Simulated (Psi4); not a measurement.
## Run report: BSiH$_{4}$O$_{2}$F, single-point calculation

System: BSiH$_{4}$O$_{2}$F, SMILES OB(F)O[SiH3].
Method: MP2/def2-TZVP, RHF (Psi4 1.11).

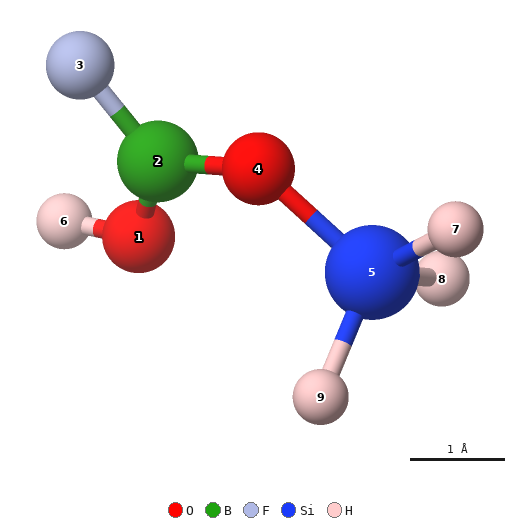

Fig. 1: The structure as given in the input (ball-and-stick view, seen at a tilt; atoms are numbered from 1 in the order of the input). Bond lengths as drawn: B–F 1.33 Å, B–O 1.16 to 1.35 Å, H–O 0.96 Å, H–Si 1.48 Å and O–Si 1.65 Å.

Key numbers:

```csv
quantity,value
outcome,converged
total energy,−566.340289 hartree
SCF energy,−565.424522 hartree
MP2 energy,−566.340289 hartree
correlation energy,−0.915767 hartree
basis functions,185
HOMO of the SCF reference,−12.63 eV
LUMO of the SCF reference,2.78 eV
hardware,"1 thread of Intel Xeon @ 2.50GHz (Skylake/Cascade Lake), 96 GiB of memory available, shared host"
wall time,5.4 s
peak memory,0.35 GiB
```

The input (job.inp):
```
memory 1.6 GB

molecule molecule1 {
  O
  B 1 R2
  F 2 R3 1 A3
  O 2 R4 1 A4 3 D4
  Si 4 R5 2 A5 1 D5
  H 1 R6 2 A6 3 D6
  H 5 R7 4 A7 2 D7
  H 5 R8 7 A8 4 D8
  H 5 R9 7 A9 8 D9

  R2 = 1.1553
  R3 = 1.334449
  A3 = 120.04273
  R4 = 1.34756
  A4 = 121.08698
  D4 = -179.99072
  R5 = 1.654927
  A5 = 131.9216
  D5 = -0.01533
  R6 = 0.95988
  A6 = 113.38887
  D6 = -0.0186
  R7 = 1.480479
  A7 = 106.41385
  D7 = -179.93199
  R8 = 1.483561
  A8 = 110.07506
  D8 = 119.35462
  R9 = 1.483596
  A9 = 110.07877
  D9 = 121.28219
  units angstrom
  symmetry c1
}

set num_frozen_docc 9

energy('mp2/def2-TZVP')
```

Run as:
```bash
psi4 -n 1 job.inp job.out
```

Log:
```
Psi4 1.11 release

    SCF Algorithm Type (re)set to DF.

   => Loading Basis Set <=

    Name: DEF2-TZVP
    Role: ORBITAL
    Keyword: BASIS

         ---------------------------------------------------------
                                   SCF
                              RHF Reference
                        1 Threads,   1525 MiB Core
         ---------------------------------------------------------

  ==> Geometry <==

    Molecular point group: c1
    Full point group: C1

    Geometry (in Angstrom), charge = 0, multiplicity = 1:

       Center              X                  Y                   Z               Mass
    ------------   -----------------  -----------------  -----------------  -----------------
         O            0.000066089537    -0.870898500585    -1.261704886709    15.994914619570
         B            0.000066089537    -0.870898500585    -0.106404886709    11.009305360000
         F            0.000066089537    -2.026067311156     0.561681299861    18.998403162730
         O           -0.000120824631     0.283130900904     0.589392540105    15.994914619570
         SI          -0.000047704364     1.865817910623     0.105775750436    27.976926534650
         H            0.000352092365    -1.751906800486    -1.642748070757     1.007825032230
         H            0.001335405472     2.680906487557     1.341674924398     1.007825032230
         H           -1.215192259797     2.156077986848    -0.694303019605     1.007825032230
         H            1.213729909243     2.155388611705    -0.696689080567     1.007825032230

  Running in c1 symmetry.

  Rotational constants: A =      0.37049  B =      0.07654  C =      0.06488 [cm^-1]
  Rotational constants: A =  11107.05100  B =   2294.52097  C =   1945.18993 [MHz]
  Nuclear repulsion =  228.413600868848562

  Charge       = 0
  Multiplicity = 1
  Electrons    = 48
  Nalpha       = 24
  Nbeta        = 24

  ==> Algorithm <==

  SCF Algorithm Type is DF.
  DIIS enabled.
  MOM disabled.
  Fractional occupation disabled.
  Guess Type is SAD.
  Energy threshold   = 1.00e-08
  Density threshold  = 1.00e-08
  Integral threshold = 1.00e-12

  ==> Primary Basis <==

  Basis Set: DEF2-TZVP
    Blend: DEF2-TZVP
    Number of shells: 73
    Number of basis functions: 185
    Number of Cartesian functions: 210
    Spherical Harmonics?: true
    Max angular momentum: 3

   => Loading Basis Set <=

    Name: (DEF2-TZVP AUX)
    Role: JKFIT
    Keyword: DF_BASIS_SCF

  ==> Integral Setup <==

  DFHelper Memory: AOs need 0.132 GiB; user supplied 1.118 GiB.
  SCF_SUBTYPE=INCORE selected. In-core MEM_DF algorithm will be used.
  Using in-core AOs.

  ==> MemDFJK: Density-Fitted J/K Matrices <==

    J tasked:                   Yes
    K tasked:                   Yes
    wK tasked:                   No
    Memory [MiB]:              1144
    Algorithm:                 Core
    Schwarz Cutoff:           1E-12
    Mask sparsity (%):       4.8795
    Fitting Condition:        1E-10

   => Auxiliary Basis Set <=

  Basis Set: (DEF2-TZVP AUX)
    Blend: DEF2-UNIVERSAL-JKFIT
    Number of shells: 162
    Number of basis functions: 506
    Number of Cartesian functions: 603
    Spherical Harmonics?: true
    Max angular momentum: 4

  Minimum eigenvalue in the overlap matrix is 1.9509503254E-04.
  Reciprocal condition number of the overlap matrix is 2.8234506963E-05.
    Using symmetric orthogonalization.

  ==> Pre-Iterations <==

  SCF Guess: Superposition of Atomic Densities via on-the-fly atomic UHF (no occupation information).

   -------------------------
    Irrep   Nso     Nmo
   -------------------------
     A        185     185
   -------------------------
    Total     185     185
   -------------------------

  ==> Iterations <==

                           Total Energy        Delta E     RMS |[F,P]|

   @DF-RHF iter SAD:  -564.45737922059470   -5.64457e+02   0.00000e+00
   @DF-RHF iter   1:  -565.25259841793707   -7.95219e-01   3.70941e-03 DIIS/ADIIS
   @DF-RHF iter   2:  -565.37595290019078   -1.23354e-01   2.13862e-03 DIIS/ADIIS
   @DF-RHF iter   3:  -565.42313072478396   -4.71778e-02   2.30629e-04 DIIS/ADIIS
   @DF-RHF iter   4:  -565.42437717196913   -1.24645e-03   8.69728e-05 DIIS
   @DF-RHF iter   5:  -565.42451023678620   -1.33065e-04   2.21002e-05 DIIS
   @DF-RHF iter   6:  -565.42452097520356   -1.07384e-05   4.99559e-06 DIIS
   @DF-RHF iter   7:  -565.42452179815587   -8.22952e-07   9.83410e-07 DIIS
   @DF-RHF iter   8:  -565.42452183642297   -3.82671e-08   2.49380e-07 DIIS
   @DF-RHF iter   9:  -565.42452183866840   -2.24543e-09   6.20852e-08 DIIS
   @DF-RHF iter  10:  -565.42452183880710   -1.38698e-10   2.06961e-08 DIIS
   @DF-RHF iter  11:  -565.42452183881835   -1.12550e-11   6.70359e-09 DIIS
  Energy and wave function converged.

  ==> Post-Iterations <==

    Orbital Energies [Eh]
    ---------------------

    Doubly Occupied:

       1A    -68.794622     2A    -26.278330     3A    -20.594802
       4A    -20.549223     5A     -7.663605     6A     -6.140512
       7A     -4.247566     8A     -4.247077     9A     -4.247026
      10A     -1.603416    11A     -1.470382    12A     -1.348558
      13A     -0.842838    14A     -0.790726    15A     -0.760753
      16A     -0.695203    17A     -0.684237    18A     -0.619882
      19A     -0.606465    20A     -0.603215    21A     -0.551739
      22A     -0.549687    23A     -0.469203    24A     -0.464057

    Virtual:

      25A      0.102227    26A      0.138428    27A      0.156191
      28A      0.170673    29A      0.173521    30A      0.180005
      31A      0.193473    32A      0.235333    33A      0.249911
      34A      0.289038    35A      0.294305    36A      0.316019
      37A      0.372717    38A      0.400934    39A      0.403216
      40A      0.419437    41A      0.468044    42A      0.474869
      43A      0.499492    44A      0.509538    45A      0.566147
      46A      0.579762    47A      0.602154    48A      0.638716
      49A      0.651641    50A      0.667141    51A      0.699076
      52A      0.721945    53A      0.740220    54A      0.761856
      55A      0.796901    56A      0.809303    57A      0.830806
      58A      0.844086    59A      0.851285    60A      0.875882
      61A      0.916278    62A      0.937420    63A      0.983809
      64A      1.046111    65A      1.058218    66A      1.105711
      67A      1.112860    68A      1.122222    69A      1.190688
      70A      1.200947    71A      1.229834    72A      1.254092
      73A      1.272397    74A      1.284812    75A      1.286408
      76A      1.320049    77A      1.348582    78A      1.389577
      79A      1.446975    80A      1.482556    81A      1.541025
      82A      1.557091    83A      1.579550    84A      1.590251
      85A      1.627914    86A      1.735818    87A      1.828575
      88A      1.863981    89A      1.924848    90A      1.926294
      91A      1.961058    92A      1.981340    93A      2.045010
      94A      2.064048    95A      2.077868    96A      2.088646
      97A      2.151023    98A      2.155300    99A      2.210283
     100A      2.252650   101A      2.255233   102A      2.282435
     103A      2.304101   104A      2.317032   105A      2.346357
     106A      2.398321   107A      2.426708   108A      2.502560
     109A      2.599457   110A      2.629900   111A      2.635701
     112A      2.658323   113A      2.663997   114A      2.706244
     115A      2.732786   116A      2.778122   117A      2.822555
     118A      2.842662   119A      2.907020   120A      2.981212
     121A      3.065706   122A      3.131446   123A      3.133335
     124A      3.181322   125A      3.182872   126A      3.206359
     127A      3.291302   128A      3.325014   129A      3.375396
     130A      3.382737   131A      3.456103   132A      3.669871
     133A      3.711369   134A      3.840575   135A      3.963578
     136A      4.059645   137A      4.325125   138A      4.464022
     139A      4.497480   140A      4.642889   141A      4.875131
     142A      5.609991   143A      5.635458   144A      5.693283
     145A      5.745139   146A      5.859938   147A      5.911593
     148A      5.991205   149A      6.145251   150A      6.197016
     151A      6.305059   152A      6.394901   153A      6.524823
     154A      6.758757   155A      6.798999   156A      6.881273
     157A      6.925278   158A      6.938903   159A      7.098744
     160A      7.111209   161A      7.186839   162A      7.195645
     163A      7.285459   164A      7.312051   165A      7.408546
     166A      7.440602   167A      7.533466   168A      7.549054
     169A      7.611727   170A      7.623440   171A      7.712667
     172A      7.752580   173A      7.772356   174A      8.033067
     175A      8.142098   176A      9.031082   177A      9.120577
     178A      9.417132   179A      9.579646   180A      9.811375
     181A     11.740339   182A     17.269094   183A     45.117049
     184A     45.429751   185A     59.047067

    Final Occupation by Irrep:
              A
    DOCC [    24 ]
    NA   [    24 ]
    NB   [    24 ]

  @DF-RHF Final Energy:  -565.42452183881835

   => Energetics <=

    Nuclear Repulsion Energy =            228.4136008688485617
    One-Electron Energy =               -1238.0299914230679406
    Two-Electron Energy =                 444.1918687154009149
    Total Energy =                       -565.4245218388184639

Computation Completed

Properties will be evaluated at   0.000000,   0.000000,   0.000000 [a0]

Properties computed using the SCF density matrix

 Multipole Moments:

 ------------------------------------------------------------------------------------
     Multipole            Electronic (a.u.)      Nuclear  (a.u.)        Total (a.u.)
 ------------------------------------------------------------------------------------

 L = 1.  Multiply by 2.5417464519 to convert [e a0] to [Debye]
 Dipole X            :          0.0002780            0.0000844            0.0003624
 Dipole Y            :         -7.8225778            7.6924664           -0.1301114
 Dipole Z            :          1.1552358           -2.0155748           -0.8603390
 Magnitude           :                                                    0.8701220

 ------------------------------------------------------------------------------------

	total time  =          3 seconds =       0.05 minutes

  //>>>>>>>>>>>>>>>>>>>>>>>>>>>>>>>>>>>//
  //               DFMP2               //
  //<<<<<<<<<<<<<<<<<<<<<<<<<<<<<<<<<<<//

   => Loading Basis Set <=

    Name: (DEF2-TZVP AUX)
    Role: RIFIT
    Keyword: DF_BASIS_MP2

	 --------------------------------------------------------
	                          DF-MP2
	      2nd-Order Density-Fitted Moller-Plesset Theory
	              RMP2 Wavefunction,   1 Threads

	 --------------------------------------------------------

   => Auxiliary Basis Set <=

  Basis Set: (DEF2-TZVP AUX)
    Blend: DEF2-TZVP-RI
    Number of shells: 145
    Number of basis functions: 477
    Number of Cartesian functions: 590
    Spherical Harmonics?: true
    Max angular momentum: 4

	 --------------------------------------------------------
	                 NBF =   185, NAUX =   477
	 --------------------------------------------------------
	   CLASS    FOCC     OCC    AOCC    AVIR     VIR    FVIR
	   PAIRS       9      24      15     161     161       0
	 --------------------------------------------------------

	-----------------------------------------------------------
	 ==================> DF-MP2 Energies <====================
	-----------------------------------------------------------
	 Reference Energy          =    -565.4245218388183503 [Eh]
	 Singles Energy            =      -0.0000000000000000 [Eh]
	 Same-Spin Energy          =      -0.2269122216007153 [Eh]
	 Opposite-Spin Energy      =      -0.6888546816263765 [Eh]
	 Correlation Energy        =      -0.9157669032270919 [Eh]
	 Total Energy              =    -566.3402887420454590 [Eh]
	-----------------------------------------------------------
	 ================> DF-SCS-MP2 Energies <==================
	-----------------------------------------------------------
	 SCS Same-Spin Scale       =       0.3333333333333333 [-]
	 SCS Opposite-Spin Scale   =       1.2000000000000000 [-]
	 SCS Same-Spin Energy      =      -0.0756374072002384 [Eh]
	 SCS Opposite-Spin Energy  =      -0.8266256179516518 [Eh]
	 SCS Correlation Energy    =      -0.9022630251518902 [Eh]
	 SCS Total Energy          =    -566.3267848639702606 [Eh]
	-----------------------------------------------------------

	total time  =          1 seconds =       0.02 minutes

    Psi4 run time: 0:00:03.96
```

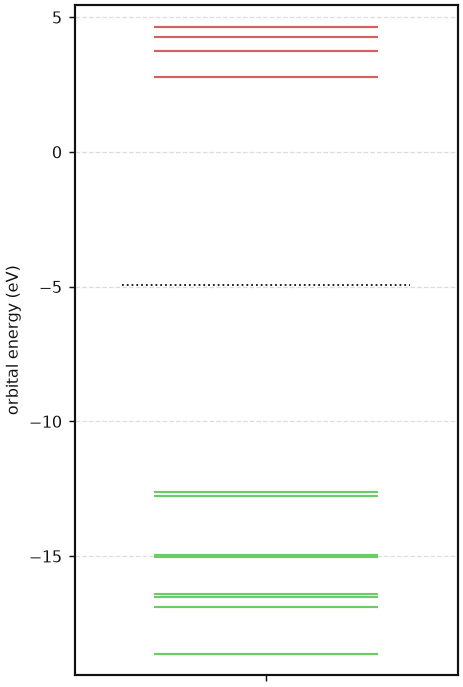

Fig. 2: Orbital energies near the frontier (SCF reference); the dotted line parts filled from empty levels, and levels within 0.02 eV of each other stand side by side. Highest filled −12.63 eV, lowest empty 2.78 eV, 15.41 eV apart.
